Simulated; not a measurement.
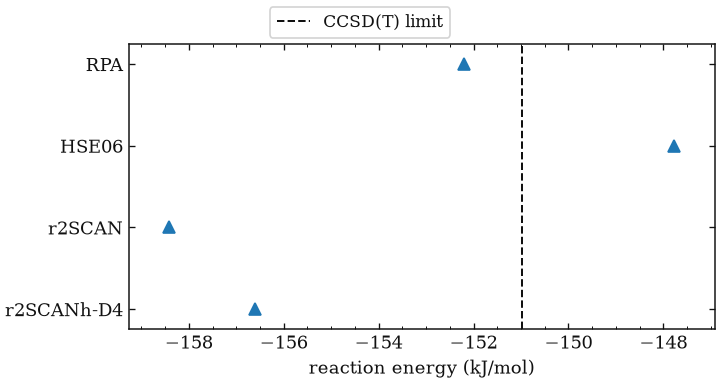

Electronic reaction energy of CH₇F₂NSi₂ (C[SiH](F)N[SiH2]F) + HF (F) → Si₂NH₄F₃ (F[SiH2]N[SiH](F)F) + CH₄ (C) (SMILES in brackets) at several levels (functionals in def2-TZVPP unless a basis is named), isolated molecules at PBE0-D4 triple-zeta geometries, minima by their frequencies, no zero-point or thermal terms. The line is frozen-core CCSD(T) at the basis limit (MP2 extrapolated from triple and quadruple zeta, plus CCSD(T) less MP2 in a smaller set). RPA holds a correlation term that converges slowly with the basis, so part of the distance to the limit is basis error. No dispersion term is added to HSE06 and r2SCAN.

Question: What range do the values span, the line included?

Answer: From −158.4 kJ/mol (r2SCAN) to −147.8 kJ/mol (HSE06).

Question: Give the values.

Answer:
```csv
level,kJ/mol,less CCSD(T) limit
RPA,−152.2,−1.2
HSE06,−147.8,3.2
r2SCAN,−158.4,−7.4
r2SCANh-D4,−156.6,−5.6
CCSD(T) limit,−151.0,0.0
```

Caveats: one conformer of each flexible molecule.
